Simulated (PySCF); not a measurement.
## Energy and gradient calculation of CH4F2NSi

CH4F2NSi, multiplicity 2, SMILES [CH2][Si](N)(F)F, computed with PBE0/def2-SVP, UKS (PySCF 2.14.0).

The geometry comes from this level: PBE0-D4/def2-TZVP. Figures and captions count atoms from 1; the log counts them from 0 in places.

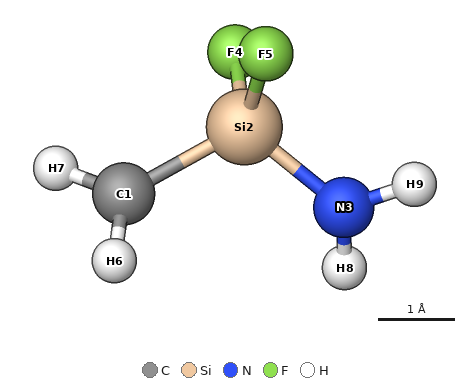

Figure 1. The structure as given in the input (ball-and-stick view, seen on its broad side; atoms are numbered from 1 in the order of the input). Bond lengths as drawn: C–H 1.08 Å, C–Si 1.82 Å, F–Si 1.59 Å, H–N 1.01 Å and N–Si 1.69 Å.

The input (run.py)
```python
# [CH2][Si](N)(F)F
from pyscf import gto, dft

molecule = gto.Mole()
molecule.atom = '''
C     -1.442050     2.193783    -1.261014
Si     0.969618    -0.118297    -0.420086
N      0.077290    -1.940938     2.040337
F      1.639337    -1.635369    -2.933989
F      3.573661     1.143284     0.394953
H     -2.534123     3.201574     0.150611
H     -1.843617     2.702497    -3.205731
H     -1.631967    -2.769772     2.103076
H      1.359658    -2.864258     3.099529
'''
molecule.spin = 1
molecule.verbose = 3
molecule.basis = 'def2-svp'
molecule.unit = 'bohr'
molecule.max_memory = 1860
molecule.build()

ks = dft.UKS(molecule)
ks.xc = 'pbe0'
ks.grids.level = 5
ks.conv_tol = 1e-10
ks.kernel()
if not ks.converged:
    ks = ks.newton().run(ks.mo_coeff, ks.mo_occ)

e_final = ks.e_tot
print('E = %.10f Eh' % e_final)
grad = ks.nuc_grad_method().kernel()
ks.analyze()
```

Hardware: 1 thread of Arm Neoverse V1, 24 GiB of memory available, shared host.

Run as:
```bash
OMP_NUM_THREADS=1 python run.py
```

The program's output
```
WARN: HOMO -0.234991630186355 >= LUMO -0.234991630186354

converged SCF energy = -583.807057684951  <S^2> = 0.75358218  2S+1 = 2.003579
E = -583.8070576850 Eh
--------------- UKS gradients ---------------
         x                y                z
0 C    -0.0021295563     0.0027521736    -0.0008969029
1 Si     0.0169446347    -0.0033377757    -0.0070971497
2 N     0.0009869541    -0.0011231059    -0.0016497674
3 F    -0.0046881321     0.0104624329     0.0171021072
4 F    -0.0177592380    -0.0086906358    -0.0053939174
5 H     0.0038955870    -0.0036621577    -0.0049637839
6 H     0.0013908868    -0.0019375881     0.0068748011
7 H     0.0055085545     0.0025189311    -0.0005563051
8 H    -0.0041534346     0.0030294222    -0.0033911036
----------------------------------------------
**** MO energy ****
                             alpha | beta                alpha | beta
MO #1   energy= -66.3116255625652  | -66.3117549283671  occ= 1 | 1
MO #2   energy= -24.7523665287906  | -24.7517665417942  occ= 1 | 1
MO #3   energy= -24.7494133048316  | -24.7492782898631  occ= 1 | 1
MO #4   energy= -14.3801558725863  | -14.3800885972407  occ= 1 | 1
MO #5   energy= -10.2571857746184  | -10.2424431803141  occ= 1 | 1
MO #6   energy= -5.39249378620685  | -5.39267085404791  occ= 1 | 1
MO #7   energy= -3.73258766321395  | -3.73252463289468  occ= 1 | 1
MO #8   energy= -3.73084838867748  | -3.73097633931106  occ= 1 | 1
MO #9   energy= -3.72828627571254  | -3.72866591772017  occ= 1 | 1
MO #10  energy= -1.19842643990966  | -1.19750579209171  occ= 1 | 1
MO #11  energy= -1.17626941643786  | -1.1754935542965   occ= 1 | 1
MO #12  energy= -0.874782540593563 | -0.874268373875956 occ= 1 | 1
MO #13  energy= -0.716731086496839 | -0.674811349949673 occ= 1 | 1
MO #14  energy= -0.567746015593481 | -0.564543773305101 occ= 1 | 1
MO #15  energy= -0.523011747300553 | -0.521673296563288 occ= 1 | 1
MO #16  energy= -0.496768302292697 | -0.495551260986494 occ= 1 | 1
MO #17  energy= -0.489186170068314 | -0.486914695122035 occ= 1 | 1
MO #18  energy= -0.468774018546506 | -0.465410864532759 occ= 1 | 1
MO #19  energy= -0.445381508933308 | -0.437946654609745 occ= 1 | 1
MO #20  energy= -0.433808920505458 | -0.432239513299855 occ= 1 | 1
MO #21  energy= -0.425180223262895 | -0.422832423214054 occ= 1 | 1
MO #22  energy= -0.414789701955256 | -0.41281353790365  occ= 1 | 1
MO #23  energy= -0.377638254599741 | -0.366147089639373 occ= 1 | 1
MO #24  energy= -0.292381058621601 | -0.291975171990934 occ= 1 | 1
MO #25  energy= -0.278665911873461 | -0.0942946363436401 occ= 1 | 0
MO #26  energy= 0.0557928645570636 | 0.0592162014842623 occ= 0 | 0
MO #27  energy= 0.0955319769289482 | 0.103162100681966  occ= 0 | 0
MO #28  energy= 0.106970550359241  | 0.110822428487531  occ= 0 | 0
MO #29  energy= 0.11655949702287   | 0.12405047860392   occ= 0 | 0
MO #30  energy= 0.139507187151061  | 0.148155489911498  occ= 0 | 0
MO #31  energy= 0.153298988356716  | 0.159710892174316  occ= 0 | 0
MO #32  energy= 0.196183811862452  | 0.200703375045554  occ= 0 | 0
MO #33  energy= 0.204516484872741  | 0.211281400776466  occ= 0 | 0
MO #34  energy= 0.259418288824217  | 0.266722031060014  occ= 0 | 0
MO #35  energy= 0.425439054494967  | 0.428543513989211  occ= 0 | 0
MO #36  energy= 0.428503567116736  | 0.433339966289774  occ= 0 | 0
MO #37  energy= 0.449486188469804  | 0.452940298850974  occ= 0 | 0
MO #38  energy= 0.454606253878869  | 0.460455251692732  occ= 0 | 0
MO #39  energy= 0.469736255684511  | 0.480688867789381  occ= 0 | 0
MO #40  energy= 0.518915488875692  | 0.541170198126501  occ= 0 | 0
MO #41  energy= 0.544925781813121  | 0.598640690360499  occ= 0 | 0
MO #42  energy= 0.602590034127651  | 0.608803790412876  occ= 0 | 0
MO #43  energy= 0.611427297311394  | 0.635598621702539  occ= 0 | 0
MO #44  energy= 0.664690345249266  | 0.676656275740436  occ= 0 | 0
MO #45  energy= 0.676961388885499  | 0.685871968292235  occ= 0 | 0
MO #46  energy= 0.71096897919304   | 0.717222866676386  occ= 0 | 0
MO #47  energy= 0.767446305546435  | 0.768684949021329  occ= 0 | 0
MO #48  energy= 0.791967410763284  | 0.796193928005139  occ= 0 | 0
MO #49  energy= 0.82394179302513   | 0.827172447410259  occ= 0 | 0
MO #50  energy= 0.852491164631974  | 0.856214800264572  occ= 0 | 0
MO #51  energy= 0.884308839953472  | 0.891715034600914  occ= 0 | 0
MO #52  energy= 0.919192536360279  | 0.92028407902274   occ= 0 | 0
MO #53  energy= 0.996650849812958  | 0.998068496433761  occ= 0 | 0
MO #54  energy= 1.00966784800755   | 1.01421195737488   occ= 0 | 0
MO #55  energy= 1.1902603026609    | 1.21722709299753   occ= 0 | 0
MO #56  energy= 1.24265396122817   | 1.24383582429795   occ= 0 | 0
MO #57  energy= 1.24532374729884   | 1.24697778863816   occ= 0 | 0
MO #58  energy= 1.26216280748304   | 1.26372341711478   occ= 0 | 0
MO #59  energy= 1.30195164206132   | 1.3029564335701    occ= 0 | 0
MO #60  energy= 1.36700611639532   | 1.36949636930606   occ= 0 | 0
MO #61  energy= 1.40575488429403   | 1.40816095923682   occ= 0 | 0
MO #62  energy= 1.44811675089498   | 1.4539638649386    occ= 0 | 0
MO #63  energy= 1.53195539606189   | 1.55055930679523   occ= 0 | 0
MO #64  energy= 1.60934319600898   | 1.61106449756843   occ= 0 | 0
MO #65  energy= 1.61845186754703   | 1.62024863731483   occ= 0 | 0
MO #66  energy= 1.67357597060438   | 1.68051562188598   occ= 0 | 0
MO #67  energy= 1.74067608413382   | 1.74387101926393   occ= 0 | 0
MO #68  energy= 1.74839484484546   | 1.7509416761911    occ= 0 | 0
MO #69  energy= 1.82618708518182   | 1.82755229175601   occ= 0 | 0
MO #70  energy= 1.90739358554639   | 1.91371873946178   occ= 0 | 0
MO #71  energy= 1.94295892824945   | 2.00176951188311   occ= 0 | 0
MO #72  energy= 2.00436971570605   | 2.00952544852297   occ= 0 | 0
MO #73  energy= 2.05267457955649   | 2.09743170654218   occ= 0 | 0
MO #74  energy= 2.16202570070101   | 2.16298723731712   occ= 0 | 0
MO #75  energy= 2.16873486401323   | 2.17317792870046   occ= 0 | 0
MO #76  energy= 2.186081724738     | 2.23556877000215   occ= 0 | 0
MO #77  energy= 2.40353902852812   | 2.41387071704164   occ= 0 | 0
MO #78  energy= 2.57494248764562   | 2.57526419508287   occ= 0 | 0
MO #79  energy= 2.61016772364324   | 2.6106200787696    occ= 0 | 0
MO #80  energy= 2.78044555619301   | 2.78126629480744   occ= 0 | 0
MO #81  energy= 2.82520781005678   | 2.83796874597321   occ= 0 | 0
MO #82  energy= 2.90100795609637   | 2.90905231207868   occ= 0 | 0
MO #83  energy= 3.06881996488861   | 3.06934506881812   occ= 0 | 0
MO #84  energy= 3.07973018114554   | 3.08040025936774   occ= 0 | 0
MO #85  energy= 3.08812614961166   | 3.08876070708336   occ= 0 | 0
MO #86  energy= 3.08992646520856   | 3.09063536527391   occ= 0 | 0
MO #87  energy= 3.10019856630121   | 3.10103130334275   occ= 0 | 0
MO #88  energy= 3.11822867046853   | 3.11850446154264   occ= 0 | 0
MO #89  energy= 3.19978003854004   | 3.20065706986016   occ= 0 | 0
MO #90  energy= 3.22437993707703   | 3.22525314964409   occ= 0 | 0
MO #91  energy= 3.28137847423363   | 3.28218802585661   occ= 0 | 0
MO #92  energy= 3.36366912625622   | 3.36420851702616   occ= 0 | 0
MO #93  energy= 3.54468808265161   | 3.54535789529879   occ= 0 | 0
MO #94  energy= 3.63134059446319   | 3.63220931304887   occ= 0 | 0

To work with the spin densities directly, `use mulliken_meta_spin()` only printing them here.

 ** Mulliken spin pop alpha/beta on meta-lowdin orthogonal AOs **
 ** Mulliken Spin Density (per atom)  **
spin density of  0 C =      0.99908
spin density of  1 Si =      0.02961
spin density of  2 N =      0.00397
spin density of  3 F =      0.00431
spin density of  4 F =      0.01572
spin density of  5 H =     -0.02720
spin density of  6 H =     -0.02712
spin density of  7 H =      0.00004
spin density of  8 H =      0.00159
 ** Mulliken pop alpha/beta on meta-lowdin orthogonal AOs **
 ** Mulliken atomic charges   ( Nelec_alpha | Nelec_beta ) **
charge of  0C =     -0.45928  (     3.72918      2.73010 )
charge of  1Si =      1.39406  (     6.31778      6.28817 )
charge of  2N =     -0.70021  (     3.85209      3.84812 )
charge of  3F =     -0.48106  (     4.74269      4.73838 )
charge of  4F =     -0.47466  (     4.74519      4.72947 )
charge of  5H =      0.12908  (     0.42186      0.44906 )
charge of  6H =      0.13059  (     0.42115      0.44827 )
charge of  7H =      0.23007  (     0.38499      0.38495 )
charge of  8H =      0.23141  (     0.38509      0.38350 )
Dipole moment(X, Y, Z, Debye): -2.21152, -0.61816,  1.24872
```

Key numbers

```csv
quantity,value
outcome,converged
total energy,−583.807058 hartree
basis functions,94
largest force,1.059 eV/Å
⟨S²⟩,0.754
dipole moment,2.61 D
wall time,62 s
peak memory,0.98 GiB
```
